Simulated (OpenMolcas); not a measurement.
**A workflow on C4H6 (cyclobutene)**

Aim: the energy (singlet C4H6, HF/ANO-XS-VDZP), then a single-point energy (singlet C4H6, CASSCF(2,2)/ANO-XS-VDZP), then the energy (singlet C4H6, CASPT2(2,2)/ANO-XS-VDZP), then the energy (doublet [C4H6]+, CASPT2(1,2)/ANO-XS-VDZP) of C4H6. 

The results are computed with OpenMolcas 26.06.

## 1. Starting point

C4H6 has 10 atoms, charge 0, and is taken as a singlet. SMILES: `C1=CCC1`. The shape is that of a PBE0-D4/def2-TZVP optimisation.

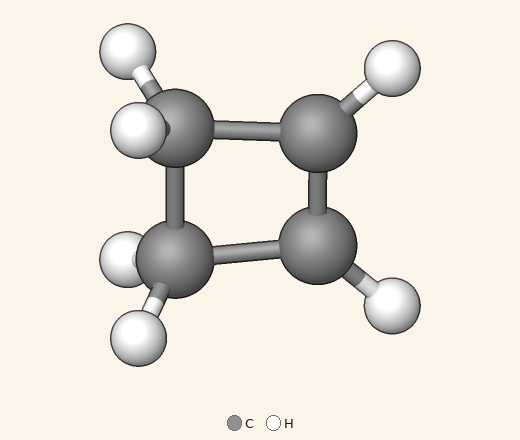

Viewed from a chosen angle; carbon grey, hydrogen white.

## 2. A single-point energy at HF/ANO-XS-VDZP (DKH2, RICD fitting) (run 1)

step1.input

```
* C4H6 Hartree-Fock

&GATEWAY
  COORD
  10
  angstrom
  C       -0.330000       1.010500      -0.386400
  C       -1.095000       0.121800       0.249600
  C        0.015700      -0.884200       0.415100
  C        0.909300       0.154000      -0.327900
  H       -0.516400       1.994800      -0.800900
  H       -2.137500       0.111500       0.547000
  H       -0.118800      -1.833400      -0.110700
  H        0.317500      -1.095900       1.444600
  H        1.737300       0.553600       0.264000
  H        1.301000      -0.184000      -1.291300
  BASIS=ANO-XS-VDZP
  GROUP=NoSym
  RICD

&SEWARD
  RELATIVISTIC=R02E00

&SCF
  PRORBITALS=0
```

Started as:

```bash
$ export MOLCAS_MEM=1860
$ pymolcas step1.input > step1.log
```

Standard output:

```text
--- Start Module: gateway ---
[...]
--- Stop Module: gateway /rc=_RC_ALL_IS_WELL_ ---
--- Start Module: seward ---
[...]
      Basis functions           86
--- Stop Module: seward /rc=_RC_ALL_IS_WELL_ ---
[...]
--- Start Module: scf ---
[...]
       Convergence after  10 Iterations
[...]
::    Total SCF energy                               -154.9639102173
[...]
      Total spin, S                                     0.0000000000
[...]
      Total electronic charge=   30.000000
      Total            charge=   -0.000000
[...]
      Dipole Moment (debye):
      Origin of the operator (angstrom)=   -0.1001    0.0808   -0.0100
                   X=  4.7449E-02               Y= -3.7641E-02               Z=  4.5687E-03           Total=  6.0739E-02
      Quadrupole Moment (debye*angstrom):
[...]
--- Stop Module: scf /rc=_RC_ALL_IS_WELL_ ---
[...]
```

It took 3.9 s on 1 thread of AMD EPYC 7R43 (Zen 3), shared host; peak memory 0.075 GiB.

## 3. The energy at CASSCF(2,2)/ANO-XS-VDZP (DKH2, RICD fitting) (run 2)

step2.inp

```
&GATEWAY
  COORD
  10
  angstrom
  C       -0.330000       1.010500      -0.386400
  C       -1.095000       0.121800       0.249600
  C        0.015700      -0.884200       0.415100
  C        0.909300       0.154000      -0.327900
  H       -0.516400       1.994800      -0.800900
  H       -2.137500       0.111500       0.547000
  H       -0.118800      -1.833400      -0.110700
  H        0.317500      -1.095900       1.444600
  H        1.737300       0.553600       0.264000
  H        1.301000      -0.184000      -1.291300
  BASIS=ANO-XS-VDZP
  GROUP=NoSym
  RICD

&SEWARD
  RELATIVISTIC=R02E00

&RASSCF
  FILEORB=$CurrDir/step1.ScfOrb
  SPIN=1
  NACTEL=2 0 0
  INACTIVE=14
  RAS2=2
  ORBLISTING=Nothing
```

Started as:

```bash
$ export MOLCAS_MEM=1860
$ pymolcas step2.inp > step2.log
```

Standard output:

```text
--- Start Module: gateway ---
[...]
--- Stop Module: gateway /rc=_RC_ALL_IS_WELL_ ---
--- Start Module: seward ---
[...]
      Basis functions           86
--- Stop Module: seward /rc=_RC_ALL_IS_WELL_ ---
[...]
--- Start Module: rasscf ---
[...]
      Number of active orbitals                  2
[...]
      Spin quantum number                      0.0
[...]
      Active orbitals                            2
[...]
      Number of CSFs                             3
[...]
      Number of root(s) required                 1
[...]
      Convergence after  9 iterations
[...]
      printout of CI-coefficients larger than  0.05 for root  1
      energy=    -154.990606
      conf/sym  11     Coeff  Weight
             1  20   0.97946 0.95934
             3  02  -0.20164 0.04066
      Natural orbitals and occupation numbers for root  1
      sym 1:   1.918683   0.081317
      ************************************************************************************************************************
      *                                                    Final results                                                     *
[...]
::    RASSCF root number  1 Total energy:   -154.99060623
[...]
      Total electronic charge=   30.000000
      Total            charge=   -0.000000
[...]
      Dipole Moment (debye):
      Origin of the operator (angstrom)=   -0.1001    0.0808   -0.0100
                   X=  2.8675E-02               Y= -2.2765E-02               Z=  2.7758E-03           Total=  3.6718E-02
      Quadrupole Moment (debye*angstrom):
[...]
--- Stop Module: rasscf /rc=_RC_ALL_IS_WELL_ ---
[...]
```

It took 4.8 s on 1 thread of AMD EPYC 7R43 (Zen 3), shared host; peak memory 0.077 GiB.

Run 3 isn't shown in full; the table further down has it.

## 4. The doublet cation: the energy at CASPT2(1,2)/ANO-XS-VDZP (DKH2, RICD fitting, ipea shift 0.25 Eh, pt2 variant SS) (run 4)

step4.input

```
* C4H6 CASPT2

&GATEWAY
 Coord
 10
 angstrom
 C       -0.330000       1.010500      -0.386400
 C       -1.095000       0.121800       0.249600
 C        0.015700      -0.884200       0.415100
 C        0.909300       0.154000      -0.327900
 H       -0.516400       1.994800      -0.800900
 H       -2.137500       0.111500       0.547000
 H       -0.118800      -1.833400      -0.110700
 H        0.317500      -1.095900       1.444600
 H        1.737300       0.553600       0.264000
 H        1.301000      -0.184000      -1.291300
 Basis=ANO-XS-VDZP
 Group=NoSym
 RICD

&SEWARD
 Relativistic=R02E00

&RASSCF
 FileOrb=$CurrDir/step2.RasOrb
 Spin=2
 Nactel=1 0 0
 Inactive=14
 Ras2=2
 OrbListing=Nothing

&CASPT2
 Imaginary=0.2
```

Started as:

```bash
$ export MOLCAS_MEM=1860
$ pymolcas step4.input > step4.log
```

Standard output:

```text
--- Start Module: gateway ---
[...]
--- Stop Module: gateway /rc=_RC_ALL_IS_WELL_ ---
[...]
      Basis functions           86
[...]
--- Start Module: rasscf ---
[...]
      Number of active orbitals                  2
[...]
      Spin quantum number                      0.5
[...]
      Active orbitals                            2
[...]
      Number of CSFs                             2
[...]
      Number of root(s) required                 1
[...]
 ###    WARNING: Problems in orbital optimization.                           ###
 ###############################################################################
  Warning: In symmetry  1, orbital p=  16 has diagonal density matrix element D(p,p) close to zero. D(p,p)=  5.468865E-12
[...]
      Convergence after 14 iterations
[...]
      printout of CI-coefficients larger than  0.05 for root  1
      energy=    -154.662949
      conf/sym  11     Coeff  Weight
             1  u0   1.00000 1.00000
      Natural orbitals and occupation numbers for root  1
      sym 1:   1.000000   0.000000
      ************************************************************************************************************************
      *                                                    Final results                                                     *
[...]
::    RASSCF root number  1 Total energy:   -154.66294853
[...]
      Total electronic charge=   29.000000
      Total            charge=    1.000000
[...]
      Dipole Moment (debye):
      Origin of the operator (angstrom)=   -0.1001    0.0808   -0.0100
                   X= -1.2254E+00               Y=  9.7124E-01               Z= -1.1681E-01           Total=  1.5680E+00
      Center of Charge (angstrom)
[...]
--- Stop Module: rasscf /rc=_RC_ALL_IS_WELL_ ---
[...]
--- Start Module: caspt2 ---
[...]
      E2 (Variational):          -0.4919651063
      Total energy:            -155.1549136373
[...]
      Reference weight:           0.85667
[...]
::    CASPT2 Root  1     Total energy:   -155.15491364
[...]
--- Stop Module: caspt2 /rc=_RC_ALL_IS_WELL_ ---
[...]
```

It took 6.9 s on 1 thread of AMD EPYC 7R43 (Zen 3), shared host; peak memory 0.077 GiB.

## 5. Overview of the runs

```csv
run,level,active rule,inactive,partner,energy (Eh),dipole moment (D) of the reference,wall time
1,"HF/ANO-XS-VDZP (DKH2, RICD fitting)",–,–,base,-154.963910,0.06,3.9 s
2,"CASSCF(2,2)/ANO-XS-VDZP (DKH2, RICD fitting)",frontier window,14,base,-154.990606,0.04,4.8 s
3,"CASPT2(2,2)/ANO-XS-VDZP (DKH2, RICD fitting, ipea shift 0.25 Eh, pt2 variant SS)",frontier window,14,base,-155.503939,0.04,5.1 s
4,"CASPT2(1,2)/ANO-XS-VDZP (DKH2, RICD fitting, ipea shift 0.25 Eh, pt2 variant SS)",frontier window,14,cation,–,–,6.9 s
```

## 6. Results

```
                                                      quantity          value
                  run 3, CASPT2(2,2)/ANO-XS-VDZP: total energy  -155.50394 Eh
run 3, CASPT2(2,2)/ANO-XS-VDZP: dipole moment (CASSCF density)         0.04 D
```

What this shows: Below the HF energy at the same shape and in the same basis (ANO-XS-VDZP): CASSCF(2,2) -26.7 mEh; CASPT2(2,2) -540.0 mEh. Active-space methods hold only the correlation inside their space unless a perturbation or CI step follows. All runs together took 21 s, the longest 6.9 s. 1 of the 4 runs ended normally but are set aside, since settings or state are in doubt.
